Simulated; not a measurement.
# Where Ba sits on Rh(111)

Ba atoms on one face of a Rh(111) slab of four planes, one for every nine atoms of the outermost plane. The atoms were relaxed with PBE. Deeper planes are drawn paler.

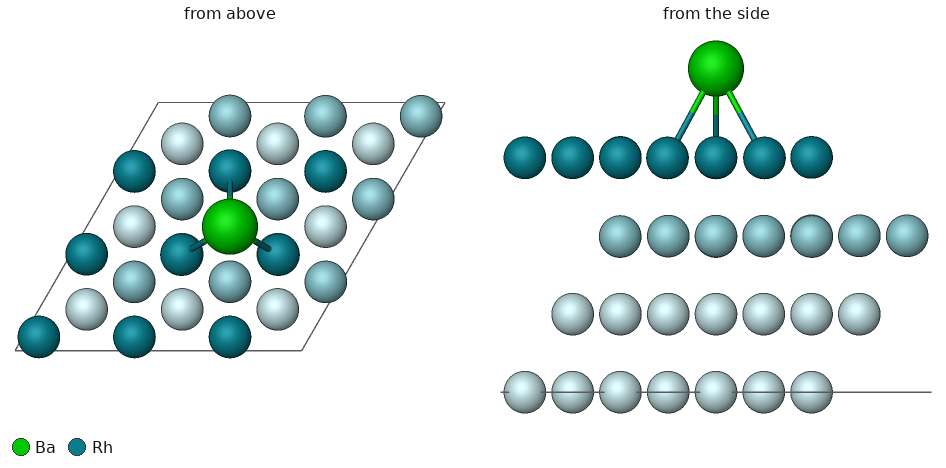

Each Ba sits in a hollow between three atoms, 2.51 Å above the outermost plane of Rh, with Ba–Rh distances of 2.97 Å. No atom of the second plane lies below it, which makes it the fcc hollow. Whether another site would be lower in energy isn't told by this run.

Cost of the run (relaxation of atoms, PBE, BaRh36, 37 atoms, k-mesh 4×4×1, cutoff 420 eV): 21 min of wall time on 4 threads of Arm Neoverse V1, shared host.
